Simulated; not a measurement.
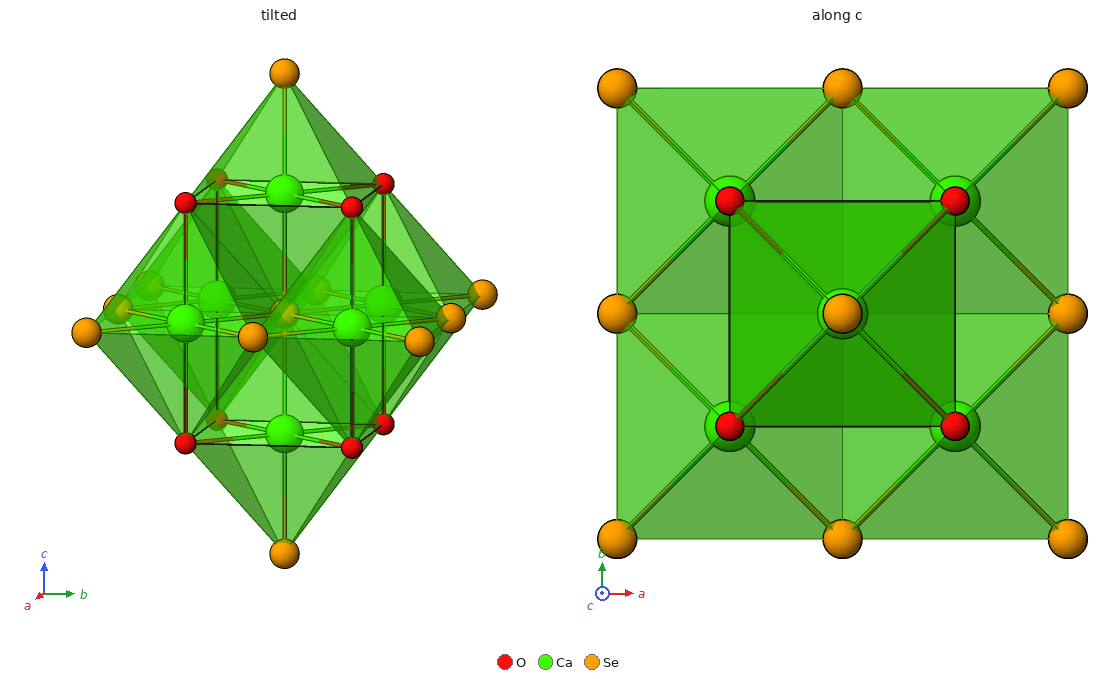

An orthographic polyhedral view of the structure, slightly off an axis and along the c axis. The conventional unit cell is drawn as a box. Some atoms of the next cells are drawn as well.

Ca₂SeO, space group P4/mmm (No. 123), a = 3.839 Å, b = 3.839 Å, c = 5.494 Å, α = 90.00°, β = 90.00°, γ = 90.00°. Provenance: a structure type filled with these elements by a generator (whether the compound takes this form wasn't checked). The cell was then strained or its atoms displaced on purpose. A calculation with the program used it as input.

This one geometry was computed with an electronic-structure code (DFT, plane waves, PAW) at three levels of theory: HSE06, r2SCAN and PBE. It was relaxed with r2SCAN and then strained.

### How does the band gap change with the level of theory?

PBE: a gap of 2.02 eV, direct; r2SCAN: a gap of 2.48 eV, direct; HSE06: a gap of 3.18 eV, direct.

### Collect the results in a table.

| level | cutoff (eV) | k-mesh of the run's cell | gap (eV) | pressure (GPa) |
| --- | --- | --- | --- | --- |
| HSE06 | 420 | 4×4×4 | 3.18 | 1.8 |
| r2SCAN | 500 | 6×6×6 | 2.48 | 1.6 |
| PBE | 420 | 6×6×6 | 2.02 | 2.6 |

Gaps are taken on the k-mesh, the band path or extra points of each run.

Wall-clock times with 4 atoms in the input: PBE single point, 2.9 s; r2SCAN single point, 8.2 s; HSE06 single point, 54 s. They ran on 4 threads of Arm Neoverse N1. The times give a sense of scale, and aren't a controlled comparison. The hosts were shared, so the times are rough. The program was a development build.
